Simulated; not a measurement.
# Run report: GaSbN2, single-point calculation

GaSbN2 (slab, 4 atoms in the cell), computed with DFT PBE+D3(BJ), scalar-relativistic, plane waves, PAW, PAW set soft_1, no spin polarisation.

Figures and captions count atoms from 1; the log counts them from 0 in places.

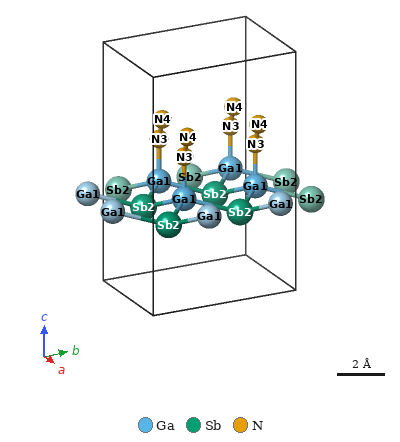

The structure (ball-and-stick view of the 2 × 2 repeat of the cell, with the vacuum cut short, seen slightly off an axis; neighbours outside the cell are drawn fainter; atoms are numbered from 1 in the order of the input). An atom can appear more than once, as a periodic image. Near neighbours in the periodic cell (some may lie outside the picture): Ga has 1 N at 1.86 Å and 3 Sb at 2.61 Å; Sb has 3 Ga at 2.61 Å; N has 1 Ga at 1.86 Å and 1 N at 1.12 Å; N has 1 N at 1.12 Å.

Input:
```yaml
crystal:
  lattice:
    - [4.3491655207, 0.0, 0.0]
    - [-2.1745827604, 3.7664878262, 0.0]
    - [0.0, 0.0, 18.7051453226]
  atoms:
    - { symbol: Ga, position: [0.3333333333, 0.6666666667, 0.2515428371] }
    - { symbol: Sb, position: [0.6666666667, 0.3333333333, 0.2138449037] }
    - { symbol: "N", position: [0.3333333333, 0.6666666667, 0.3509807173] }
    - { symbol: "N", position: [0.4620936662, 0.6666666667, 0.4028353506] }
basis:
  ecutwfc: 420
kpoints:
  mp_grid: { grid: [6, 6, 1] }
hamiltonian:
  xc: pbe
  pseudopotentials: { kind: paw, paw: { folder: soft_1 } }
  dispersion: d3bj
scf:
  occupations: { method: gaussian, width: 0.05 }
output:
  forces: true
  eigenvalues: true
  write_density: true
  write_potential: true
  elf: true
  volumetric_format: npy
efield:
  axis: 3
  dipole_correction: true
  ramp_width: 0.04
```

Run on 1 thread of Arm Neoverse V1, 24 GiB of memory available, shared host.

Launch command:
```bash
dft run input.yaml --threads 1 --pin off --max-ram 3072MiB --backend cpu --events-out ev --progress --plain --runs-dir out
```

Output:
```
Engine: dft, aarch64-unknown-linux-gnu
Pseudopotentials: kind: paw
Pseudopotential: Ga, paw, valence charge 13, recommended cutoff 420 eV (normal), [file]
Pseudopotential: Sb, paw, valence charge 15, recommended cutoff 420 eV (normal), [file]
Pseudopotential: N, paw, valence charge 5, recommended cutoff 420 eV (normal), [file]
Functional definition: PBE
  parameter kappa = 0.804
  parameter beta = 0.06672455060314922
  exchange = pbe_x(kappa = kappa, mu = beta*pi^2/3)
  correlation = pbe_c(beta = beta)
Crystal: 4 atoms, lattice volume = 306.410 Å³
Basis set: ecut = 420 eV, 6021 PW (Γ), exchange–correlation on 60×60×256 points (8 copies of the dense FFT grid, shifted against one another)
Bands: 23, of which v1, the nominal top of the filled ones, is band 19 counted from 1 (18 counted from 0)
Symmetry: 1 space group operations
Space group: P1 (ITA 1), of the structure as read, at distance tolerance 6.7e-5 Å
k-points: 20 of 36 (time reversal used)
Non-local potential: Ga, projectors of the file, l = 0: 2, l = 1: 2, l = 2: 3, l = 3: 1
Non-local potential: Sb, projectors of the file, l = 0: 2, l = 1: 2, l = 2: 2, l = 3: 1
Non-local potential: N, projectors of the file, l = 0: 2, l = 1: 2, l = 2: 1
PAW form: soft (Blöchl's): semilocal exchange-correlation on the pseudo side does not see the compensation charge
PAW one-centre angular grid: Ga, 590 points (default); XC on 64 Gauss nodes
PAW one-centre angular grid: Sb, 590 points (default); XC on 64 Gauss nodes
PAW one-centre angular grid: N, 110 points (default); XC on 64 Gauss nodes
Initial density: superposition of atomic densities (neutral atoms: chi_scale 0, normalization atom)
Initial wavefunctions: pseudopotential atomic-orbital guess
Functional: x = pbe(κ = 0.804, μ = 0.2195149727645171), c = pbe(β = 0.06672455060314922)
SCF iter   1: F=—  HF=-11035.528002 eV  |F-HF|=—  |Δ(HF+E_count)|=         —  Δρ=3.52e-2  dr2=2.43e0  ethr=3.10e-3  p=0.000 e·Å  D=5.40e-6 V/Å  ΔV_dip=-0.00 eV  dr2_dipole=3.77e-2  V_vac-E_F(+/−)=5.72/5.72 eV  ⟨swp⟩=7.1  Hψ=2472  notcnv=0
efield: sawtooth ramp at fractional position 0.7883 (placed from the atoms, in the widest stretch of the axis that holds none; the zero of the levels goes with the place), width 0.0400; the density the first Hamiltonian is built on has a dipole p = 0.000 e·Å; the dipole correction subtracts the counter field D = 5.40e-6 V/Å, which shifts the + side's vacuum level by -0.00 eV against the − side's; the planar-averaged density in the ramp window peaks in size at 3.8e-6 e/Å³
preconditioner: auto → Resta (q_TF=auto, 1.927 Å⁻¹)  ε∞=1.8  [insulator: Δε(μ)=0.801 eV  Ē_g=11.805 eV  σ=0.050 eV  W_gap=1.00  n_scr=40 (ndim 8)  ℏωp=10.8 eV  f_vac=0.648  D(μ)=0.00/eV (n_scr^D=0)  ε∞_Penn≈1.8  vacuum switching on, ρ_ref=1.0e-2 e/Å³]
SCF iter   2: F=—  HF=-11034.815233 eV  |F-HF|=—  |Δ(HF+E_count)|=   7.13e-1  Δρ=1.56e-2  dr2=3.90e-1  ethr=3.10e-3  p=0.106 e·Å  D=6.25e-2 V/Å  ΔV_dip=-1.17 eV  dr2_dipole=2.22e-3  V_vac-E_F(+/−)=4.58/5.75 eV  ⟨swp⟩=3.0  Hψ=1050  notcnv=0
SCF iter   3: F=—  HF=-11034.804247 eV  |F-HF|=—  |Δ(HF+E_count)|=   1.10e-2  Δρ=1.04e-2  dr2=5.12e-1  ethr=1.03e-3  p=0.053 e·Å  D=3.16e-2 V/Å  ΔV_dip=-0.59 eV  dr2_dipole=8.37e-2  V_vac-E_F(+/−)=4.63/5.22 eV  ⟨swp⟩=3.0  Hψ=855  notcnv=0
SCF iter   4: F=—  HF=-11034.765032 eV  |F-HF|=—  |Δ(HF+E_count)|=   3.92e-2  Δρ=5.10e-3  dr2=3.56e-1  ethr=1.03e-3  p=0.146 e·Å  D=8.60e-2 V/Å  ΔV_dip=-1.61 eV  dr2_dipole=1.01e-1  V_vac-E_F(+/−)=3.93/5.54 eV  ⟨swp⟩=3.0  Hψ=1020  notcnv=0
SCF iter   5: F=—  HF=-11034.734308 eV  |F-HF|=—  |Δ(HF+E_count)|=   3.07e-2  Δρ=2.62e-3  dr2=2.38e-2  ethr=9.37e-4  p=0.103 e·Å  D=6.07e-2 V/Å  ΔV_dip=-1.14 eV  dr2_dipole=1.85e-3  V_vac-E_F(+/−)=4.20/5.33 eV  ⟨swp⟩=2.3  Hψ=623  notcnv=0
SCF iter   6: F=—  HF=-11034.731779 eV  |F-HF|=—  |Δ(HF+E_count)|=   2.53e-3  Δρ=8.59e-4  dr2=1.60e-3  ethr=6.27e-5  p=0.097 e·Å  D=5.71e-2 V/Å  ΔV_dip=-1.07 eV  dr2_dipole=6.53e-5  V_vac-E_F(+/−)=4.24/5.31 eV  ⟨swp⟩=2.0  Hψ=722  notcnv=0
SCF iter   7: F=—  HF=-11034.731951 eV  |F-HF|=—  |Δ(HF+E_count)|=   1.73e-4  Δρ=2.65e-4  dr2=1.85e-4  ethr=4.22e-6  p=0.094 e·Å  D=5.58e-2 V/Å  ΔV_dip=-1.04 eV  dr2_dipole=1.35e-5  V_vac-E_F(+/−)=4.26/5.30 eV  ⟨swp⟩=2.3  Hψ=729  notcnv=0
SCF iter   8: F=—  HF=-11034.732041 eV  |F-HF|=—  |Δ(HF+E_count)|=   8.99e-5  Δρ=7.84e-5  dr2=2.16e-5  ethr=4.86e-7  p=0.094 e·Å  D=5.53e-2 V/Å  ΔV_dip=-1.03 eV  dr2_dipole=2.75e-6  V_vac-E_F(+/−)=4.26/5.30 eV  ⟨swp⟩=2.4  Hψ=598  notcnv=0
SCF iter   9: F=—  HF=-11034.732115 eV  |F-HF|=—  |Δ(HF+E_count)|=   7.35e-5  Δρ=1.45e-5  dr2=1.65e-6  ethr=5.70e-8  p=0.093 e·Å  D=5.51e-2 V/Å  ΔV_dip=-1.03 eV  dr2_dipole=2.77e-7  V_vac-E_F(+/−)=4.27/5.30 eV  ⟨swp⟩=2.0  Hψ=604  notcnv=0
SCF iter  10: F=-11034.732115 eV  HF=-11034.732115 eV  |F-HF|=2.15e-9  |Δ(HF+E_count)|=   6.04e-7  Δρ=3.48e-6  dr2=6.14e-8  ethr=2.63e-10  p=0.093 e·Å  D=5.51e-2 V/Å  ΔV_dip=-1.03 eV  dr2_dipole=8.15e-9  V_vac-E_F(+/−)=4.26/5.30 eV  ⟨swp⟩=10.2  Hψ=3931  notcnv=0
SCF 1 converged in 10 iterations: F = -11034.732115 eV  dr2 = 6.14e-8
  greatest PAW one-centre occupation: 0.995 electrons in one spin orbital (limit 2), on the Sb atom at site 1 (counted from 0), in its partial waves of l = 2
```

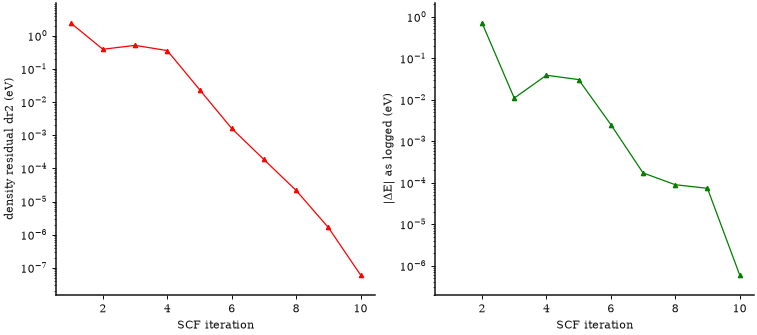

Convergence of the self-consistent field: density residual dr2 and size of the energy change against the SCF iteration. The residual falls almost steadily, with no more than small rises.

```
WARN: The output density's exchange-correlation potential varies sharply where the density is thin. Do not read a vacuum level from v_tot or v_xc, or from such a field of the output density. On a cell that repeats whose density bears no net charge and no dipole along the vacuum's axis use v_es (v_loc + v_h of the components); under efield.dipole_correction with no amplitude use v_es + v_field, which holds any external_charges[].barrier, or the levels of the report's work_function block, which leave it out; under a non-zero efield.amplitude the vacuum is tilted and has no level; on a cell that repeats and bears such a dipole with no correction it is tilted too, and efield.dipole_correction with no amplitude gives each side of its ramp a level where efield: is served; in a cell that repeats whose density bears a net charge (total_charge, or a fill off its count) it is curved and has none; of a slab under crystal.periodic whose density bears no net charge use v_es, which has a level on each side, short of where the two are joined; of another it falls or rises all the way out and has none; of a slab beside external_charges read slab_vacuum_level instead, which it has where they leave it neutral. The grid or the basis barely resolves most such structure, and the values can differ between equally converged runs; as a rule a tighter scf.convergence.dr2_threshold does not remove it. Where the density itself ripples (under the LDA too) a higher basis.ecutwfc lessens it. The files hold the spikes' plane waves up to the density's cutoff. Files: v_tot_of_output_density and the like, and their columns of v_z.tsv (output.write_potential); v_xc_of_output_density and the like, and their columns of v_comp_z.tsv (output.write_potential_components). Measured: with its Gaussian average of σ = 0.25 Å subtracted twice, the exchange-correlation potential is over 0.1 eV at 471 of the grid points where the equally averaged density (valence and model cores) is under 1e-3 e/Å³, and 1.12 eV at the most among them, at an averaged density of 9.2e-4 e/Å³. The input density's (outcome.potential() and, of a run that writes arrays, v_tot and v_xc) is over 0.1 eV, so measured, at 471 points of its own thin density, 1.12 eV at the most. See output.write_potential in the manual, Limitations
SCF converged after 10 iterations
Free energy (F): -11034.732115 eV
Harris-Foulkes:  -11034.732115 eV  (|F-HF|=2.15e-9)
Internal energy: -11034.732115 eV  (E = F + TS)
E sigma→0 (E₀):  -11034.732115 eV
Fermi energy:    -1.694062 eV
Dipole field:    D = 0.055192 V/Å  (p = 0.093458 e·Å, saw-weighted, corrected)
Work function:   Φ+ = 4.2640 eV   Φ− = 5.2963 eV
Levels:          The Fermi level and band energies are counted from a zero that moves with the ramp; work functions are not
--- Per-component energies (eV) ---
  E_band       = -645.393244
  E_kinetic    = 524.372091
  E_local      = -18543.141416  (includes V_loc(G=0)·N_el)
  E_nonlocal   = 371.537609
  E_hartree    = 9048.543187
  E_xc         = -275.437897
  E_vxc        = -289.564998  (∫ρ·V_xc dr)
  E_paw        = -6792.756264  (= ΣΔE_a)
  E_vpaw       = -807.199767  (= ΣTr[D̂ρ^β])
  E_aug_tail   = 0.001597  (compensation charges beyond the density's cutoff)
  E_efield     = 0.002579  (sawtooth field / dipole correction)
  E_vefield    = 1.522857  (∫n·V_field dr)
  E_ewald      = 4632.620658
  E_disp       = -0.474259  (pairwise vdW)
  E_smearing   = -0.000000  (= −TS)
  E_closure    = -0.000000  (closes the sum)
  Σ components = -11034.732115   (vs F -11034.732115, Δ=0.00e0)
--- Forces (eV/Å), atoms counted from 1 ---
  atom   1  Ga    -0.25261613    -0.00056271    -2.32328117
  atom   2  Sb    -0.16130708    -0.06767887    -0.90733138
  atom   3  N      0.74458823     0.05713640     2.56577180
  atom   4  N     -0.33078744     0.01110956     0.66490037
  max |Σ_I F_I| component: 1.22e-4 eV/Å
--- Band table (eV; the first three rows and the last of 20) ---
  k-point 0: bands = ["-29.9013", "-29.8972", "-29.7884", "-29.7800", "-29.7577", "-25.9729", "-17.1769", "-16.6929", "-16.6876", "-16.6097", "-16.6066", "-13.6961", "-11.1720", "-9.5910", "-9.5088", "-8.8594", "-2.8988", "-2.1846", "-2.1228", "-1.3066", "-0.3555", "-0.2716", "1.9136"]
  k-point 1: bands = ["-29.9012", "-29.8965", "-29.7885", "-29.7802", "-29.7571", "-25.9704", "-17.1752", "-16.6958", "-16.6894", "-16.6116", "-16.6034", "-13.5967", "-11.0566", "-9.6152", "-9.5475", "-8.8481", "-4.0675", "-2.7290", "-2.4835", "-0.9124", "-0.5661", "0.7451", "2.2056"]
  k-point 2: bands = ["-29.9013", "-29.8947", "-29.7887", "-29.7807", "-29.7559", "-25.9655", "-17.1717", "-16.7035", "-16.6912", "-16.6184", "-16.5939", "-13.3934", "-10.7253", "-9.7063", "-9.5669", "-8.8694", "-5.9161", "-3.1548", "-2.4191", "-0.9760", "-0.4914", "0.5789", "2.8611"]
  k-point 19: bands = ["-29.9019", "-29.8932", "-29.7895", "-29.7801", "-29.7556", "-25.9622", "-17.1704", "-16.7095", "-16.6901", "-16.6211", "-16.5895", "-13.3125", "-10.3671", "-9.9255", "-9.5578", "-8.8384", "-6.7247", "-3.4137", "-2.0961", "-0.7234", "-0.5272", "0.1723", "2.5164"]
```

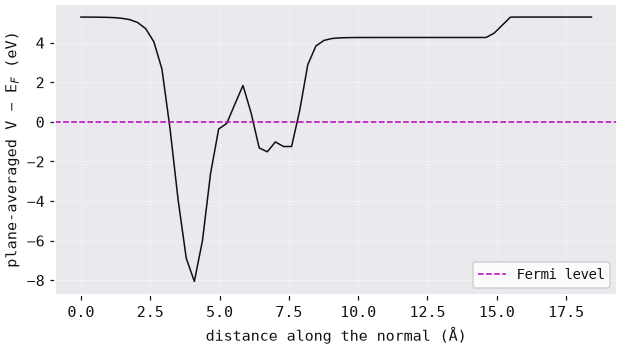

Plane average of the electrostatic potential energy of an electron across the cell, from the Fermi level. The vacuum level lies 4.26 eV above the Fermi level on the upper side and 5.30 eV on the lower.

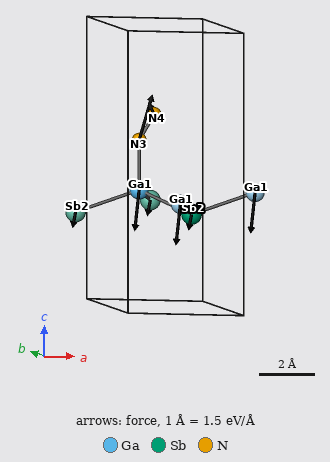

Forces on the atoms as black arrows (ball-and-stick view of the cell of the calculation, with the vacuum cut short, seen slightly off an axis; neighbours outside the cell are drawn fainter; atoms are numbered from 1 in the order of the input). The largest act on N3 (2.67 eV/Å); Ga1 (2.34 eV/Å); Sb2 (0.92 eV/Å). The geometry is not a stationary point of this energy.

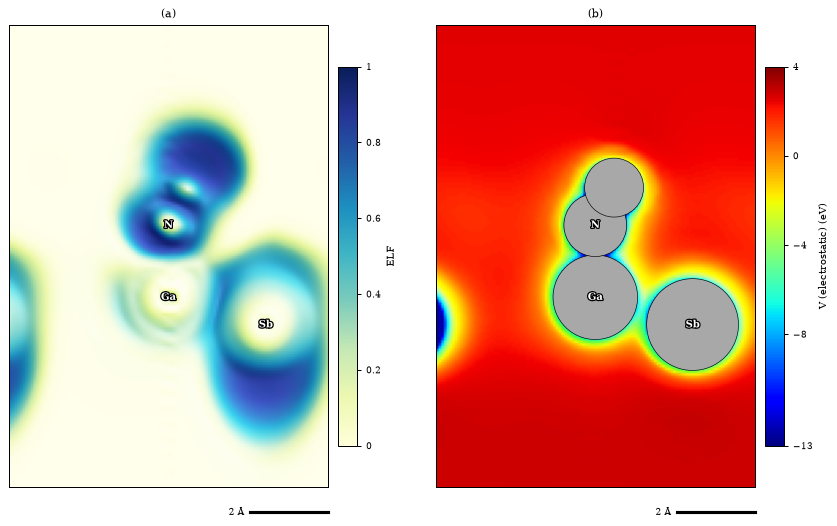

(a) ELF; (b) electrostatic potential (local pseudopotential plus Hartree) felt by an electron on the (110) plane of the calculation cell, a cut from vacuum to vacuum. Grey discs, where drawn, cover atomic cores. The section cuts through Ga, Sb and N sites. Ga–N (1.86 Å): the ELF is about 0.35 at the midpoint. Ga–Sb (2.61 Å): the ELF peaks at about 0.65 between the atoms. The fields are those of the smooth PAW valence density.

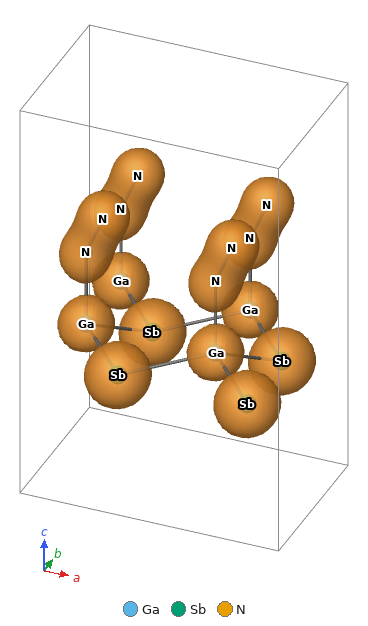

Isosurface of the valence pseudo-density at 1 e/Å³ (orange), seen slightly off an axis. Sticks mark near contacts. At this value the density breaks into separate islands; it holds about 65 % of the electrons treated as valence (semicore included). It is pinched off along the Ga–N (1.86 Å) and Ga–Sb (2.61 Å) contacts. On the grid the lowest density along these lines, outside the cores, is 4.3 e/Å³ (N–N, 1.12 Å), 0.76 e/Å³ (Ga–N, 1.86 Å) and 0.43 e/Å³ (Ga–Sb, 2.61 Å).

Key numbers:

- outcome: converged
- electrons treated: 38
- free energy: −11034.7321 eV
- work function, top face: 4.26 eV
- work function, bottom face: 5.30 eV
- Fermi energy: −1.694 eV
- gap on the k-point mesh: 0.78 eV
- work function (upper face): 4.26 eV
- largest force (length of the vector): 2.672 eV/Å
- wall time: 19 s
- peak memory: 0.47 GiB

Warnings of the run: the exchange-correlation potential is rough where the density is thin.
